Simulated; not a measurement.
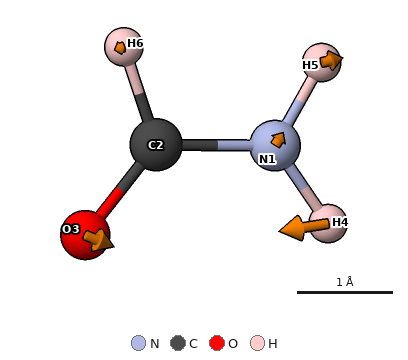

This is a relaxation of CH3NO. The starting structure is drawn; orange arrows show the displacements, 5 times their true length. The two geometries are superimposed by the best rigid fit.

A ball-and-stick model, seen at a tilt.

All numbers below come from an electronic-structure code, RKS PBE0-D4/def2-TZVP. (force threshold 0.005 eV/Å; at most 200 steps)

Which element moves most?

Answer. Hydrogen: up to 0.11 Å, against 0.07 Å for oxygen.

What did the optimiser do to the structure, and how much energy did it gain?

Answer. The largest move after the best rigid fit is that of H4, 0.11 Å. Largest moves by element: H 0.11 Å, O 0.07 Å, N 0.04 Å, C 0.01 Å. Among the contacts that change: N1–H4 1.039 → 1.006 Å, N1–C2 1.331 → 1.351 Å, C2–O3 1.218 → 1.206 Å, C2–H6 1.115 → 1.107 Å. Among the angles between lasting bonds that change: C2–N1–H4 127.7° → 119.3°, H4–N1–H5 114.0° → 119.4°, C2–N1–H5 118.3° → 121.3°. After 5 accepted moves (6 points after the start) the energy has fallen by 2.08 kcal/mol. Largest force component: 2.1 eV/Å at the start, 0.0041 eV/Å at the end. The line search rejected the trial step at point 4 of the run. The run took 5.5 s on 4 threads of Arm Neoverse V1, with other jobs on the host.
